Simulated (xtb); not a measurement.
# C3H9NSi (SMILES C[SiH]1CCN1): GFN0-xTB

What is the energy change on altering one bond length of C3H9NSi at GFN0-xTB? 

The results are computed with xtb 6.7.1.

### 1 The system as given

The species is C3H9NSi (14 atoms), meant as a singlet with charge 0. SMILES: `C[SiH]1CCN1`. Geometry: relaxed at GFN2-xTB.

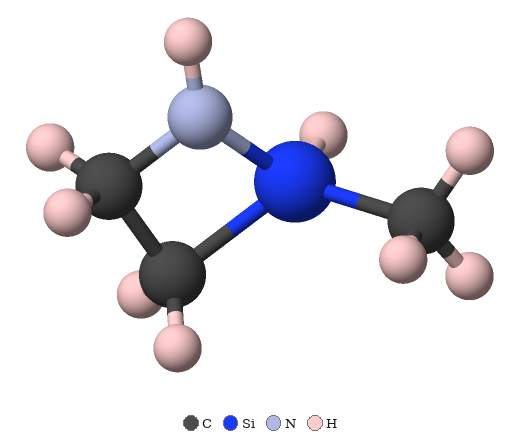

The structure, seen from a chosen angle (carbon dark grey, silicon blue, nitrogen light blue, hydrogen pink).

### 2 Energy and forces at GFN0-xTB

Input file input.inp:

```
$chrg 0
$spin 0
$end
```

Input file in.coord:

```
$coord angs
    -1.4168500    -0.6028600     1.5671500  C
     0.2231300    -0.1150900     0.7586600  Si
     0.6949900    -0.7357500    -0.9889700  C
     0.7145400     0.7285600    -1.4406900  C
     0.1405700     1.2935300    -0.2279300  N
    -1.6553600     0.0791000     2.3763100  H
    -2.2418100    -0.5847900     0.8622500  H
    -1.3559300    -1.6000700     1.9893700  H
     1.3204200    -0.2269100     1.7379900  H
     1.6527900    -1.2332900    -1.0934600  H
    -0.0529100    -1.3239500    -1.5107700  H
     1.7292900     1.0910800    -1.6367600  H
     0.0953300     0.9419500    -2.3175000  H
     0.1518000     2.2884800    -0.0756600  H
$end
```

Run with:

```
$ xtb in.coord --json --grad -I input.inp --gfn 0 > xtb.out 2> xtb.err
```

The log of the run:

```text
* xtb version 6.7.1
[...]
          :  # basis functions                  44          :
[...]
          :  # electrons                        30          :
[...]
 Zeroth order Hamiltonian       ...        0 min,  0.000 sec ( 10.709%)
[...]
         ::                     SUMMARY                     ::
         :::::::::::::::::::::::::::::::::::::::::::::::::::::
         :: total energy             -16.078658600746 Eh    ::
         :: gradient norm              0.035147224718 Eh/a0 ::
         :: HOMO-LUMO gap              5.220437319591 eV    ::
         ::.................................................::
         :: H0 energy                -16.169723730636 Eh    ::
         :: repulsion energy           0.231283593346 Eh    ::
         :: electrostat energy        -0.123971424733 Eh    ::
         :: -> Gsolv                   0.000000000000 Eh    ::
         ::    -> Gsasa                0.000000000000 Eh    ::
         ::    -> Gshift               0.000000000000 Eh    ::
         :: dispersion energy         -0.003776998921 Eh    ::
         :: short-range corr.         -0.012470039802 Eh    ::
         :: add. restraining           0.000000000000 Eh    ::
         :: total charge              -0.000000000000 e     ::
         :::::::::::::::::::::::::::::::::::::::::::::::::::::
[...]
        15        2.0000           -0.4267524             -11.6125 (HOMO)
        16                         -0.2349049              -6.3921 (LUMO)
[...]
     #   Z          covCN         q      C6AA      α(0)
     1   6 C        3.651    -0.678    42.845     9.504
     2  14 Si       3.897     0.712   130.048    21.051
     3   6 C        3.749    -0.425    33.502     8.354
     4   6 C        4.143     0.351    17.287     5.979
     5   7 N        2.639    -1.042    52.763    10.875
     6   1 H        0.925     0.185     1.180     1.699
     7   1 H        0.925     0.198     1.107     1.645
     8   1 H        0.925     0.166     1.291     1.777
     9   1 H        0.915    -0.103     5.683     3.729
    10   1 H        0.925     0.112     1.682     2.028
    11   1 H        0.925     0.127     1.559     1.952
    12   1 H        0.924     0.001     3.047     2.730
    13   1 H        0.924     0.016     2.799     2.616
    14   1 H        0.860     0.382     0.514     1.123
[...]
     #   Z sym  total        # sym  WBO       # sym  WBO       # sym  WBO
 ---------------------------------------------------------------------------
     1   6 C    3.904 --     2 Si   0.979     8 H    0.958     7 H    0.957
                             6 H    0.955
     2  14 Si   3.869 --     1 C    0.979     5 N    0.962     3 C    0.893
                             9 H    0.888
     3   6 C    3.898 --     4 C    1.018    10 H    0.966    11 H    0.965
                             2 Si   0.893
     4   6 C    3.952 --     3 C    1.018    12 H    0.978    13 H    0.978
                             5 N    0.971
     5   7 N    2.962 --     4 C    0.971     2 Si   0.962    14 H    0.956
     6   1 H    0.983 --     1 C    0.955
     7   1 H    0.984 --     1 C    0.957
     8   1 H    0.983 --     1 C    0.958
     9   1 H    0.935 --     2 Si   0.888
[...]
          | TOTAL ENERGY              -16.078658600746 Eh   |
          | GRADIENT NORM               0.035147224718 Eh/α |
          | HOMO-LUMO GAP               5.220437319591 eV   |
           -------------------------------------------------
[...]
```

Standard error:

```text
normal termination of xtb
```

Run time: 0.031 s. Hardware: 1 thread of Intel Xeon 6975P-C (Granite Rapids), shared host.

### 3 The distorted shape

Input file mol.xyz:

```xyz
14

C     -1.293135    -0.605570     1.672860
Si     0.346845    -0.117800     0.864370
C      0.818705    -0.738460    -0.883260
C      0.838255     0.725850    -1.334980
N      0.264285     1.290820    -0.122220
H     -1.531645     0.076390     2.482020
H     -2.241810    -0.584790     0.862250
H     -1.232215    -1.602780     2.095080
H      1.444135    -0.229620     1.843700
H      1.776505    -1.236000    -0.987750
H      0.070805    -1.326660    -1.405060
H      1.853005     1.088370    -1.531050
H      0.219045     0.939240    -2.211790
H      0.275515     2.285770     0.030050
```

Run with:

```
$ xtb --gfn 0 --grad --json -- mol.xyz | tee xtb.out
```

The log of the run:

```text
* xtb version 6.7.1
[...]
          :  # basis functions                  44          :
[...]
          :  # electrons                        30          :
[...]
 Zeroth order Hamiltonian       ...        0 min,  0.000 sec ( 10.663%)
[...]
         ::                     SUMMARY                     ::
         :::::::::::::::::::::::::::::::::::::::::::::::::::::
         :: total energy             -16.068130039006 Eh    ::
         :: gradient norm              0.085766964275 Eh/a0 ::
         :: HOMO-LUMO gap              5.223986123695 eV    ::
         ::.................................................::
         :: H0 energy                -16.146126300107 Eh    ::
         :: repulsion energy           0.217077256737 Eh    ::
         :: electrostat energy        -0.122825590481 Eh    ::
         :: -> Gsolv                   0.000000000000 Eh    ::
         ::    -> Gsasa                0.000000000000 Eh    ::
         ::    -> Gshift               0.000000000000 Eh    ::
         :: dispersion energy         -0.003785365353 Eh    ::
         :: short-range corr.         -0.012470039802 Eh    ::
         :: add. restraining           0.000000000000 Eh    ::
         :: total charge              -0.000000000000 e     ::
         :::::::::::::::::::::::::::::::::::::::::::::::::::::
[...]
        15        2.0000           -0.4268672             -11.6156 (HOMO)
        16                         -0.2348893              -6.3917 (LUMO)
[...]
     #   Z          covCN         q      C6AA      α(0)
     1   6 C        3.571    -0.612    40.982     9.399
     2  14 Si       3.897     0.706   130.222    21.065
     3   6 C        3.749    -0.425    33.480     8.351
     4   6 C        4.143     0.352    17.284     5.979
     5   7 N        2.639    -1.041    52.729    10.871
     6   1 H        0.925     0.175     1.237     1.739
     7   1 H        0.845     0.158     1.353     1.823
     8   1 H        0.925     0.156     1.355     1.820
     9   1 H        0.915    -0.104     5.712     3.738
    10   1 H        0.925     0.112     1.683     2.029
    11   1 H        0.925     0.127     1.559     1.952
    12   1 H        0.924     0.001     3.048     2.730
    13   1 H        0.924     0.016     2.799     2.616
    14   1 H        0.860     0.382     0.514     1.123
[...]
     #   Z sym  total        # sym  WBO       # sym  WBO       # sym  WBO
 ---------------------------------------------------------------------------
     1   6 C    3.902 --     2 Si   0.983     8 H    0.962     6 H    0.960
                             7 H    0.942
     2  14 Si   3.885 --     1 C    0.983     5 N    0.962     3 C    0.893
                             9 H    0.887
     3   6 C    3.898 --     4 C    1.018    10 H    0.966    11 H    0.965
                             2 Si   0.893
     4   6 C    3.952 --     3 C    1.018    12 H    0.978    13 H    0.978
                             5 N    0.971
     5   7 N    2.963 --     4 C    0.971     2 Si   0.962    14 H    0.956
     6   1 H    0.985 --     1 C    0.960
     7   1 H    0.978 --     1 C    0.942
     8   1 H    0.985 --     1 C    0.962
     9   1 H    0.936 --     2 Si   0.887
[...]
          | TOTAL ENERGY              -16.068130039006 Eh   |
          | GRADIENT NORM               0.085766964275 Eh/α |
          | HOMO-LUMO GAP               5.223986123695 eV   |
           -------------------------------------------------
[...]
```

Standard error:

```text
normal termination of xtb
```

Run time: 0.034 s. Hardware: 1 thread of Intel Xeon 6975P-C (Granite Rapids), shared host.

### 4 Outcome

At GFN0-xTB:

| quantity | value |
| --- | --- |
| first shape: total energy | -16.07866 Eh |
| first shape: dipole moment | 1.03 D |
| first shape: HOMO energy | -11.61 eV |
| first shape: LUMO energy | -6.39 eV |
| first shape: HOMO–LUMO gap | 5.22 eV |
| first shape: dispersion energy | -9.92 kJ/mol |
| first shape: largest force on an atom | 1.092 eV/Å |
| first shape: mean polarisability (D4 model) | 75.1 bohr³ |
| distorted shape: total energy | -16.06813 Eh |
| distorted shape: dipole moment | 1.22 D |
| distorted shape: HOMO energy | -11.62 eV |
| distorted shape: LUMO energy | -6.39 eV |
| distorted shape: HOMO–LUMO gap | 5.22 eV |
| distorted shape: dispersion energy | -9.94 kJ/mol |
| distorted shape: largest force on an atom | 3.061 eV/Å |
| distorted shape: mean polarisability (D4 model) | 75.2 bohr³ |
| energy change with the C1–H7 bond stretched from 1.085 to 1.248 Å | 0.286 eV |

**Reading.** With the C1–H7 bond stretched from 1.085 to 1.248 Å the energy rises by 0.29 eV (6.6 kcal/mol). The first shape isn't relaxed at this level, so the change isn't measured from a minimum. The largest force (first shape) is 1.09 eV/Å: the shape isn't a stationary point for this species at this level.
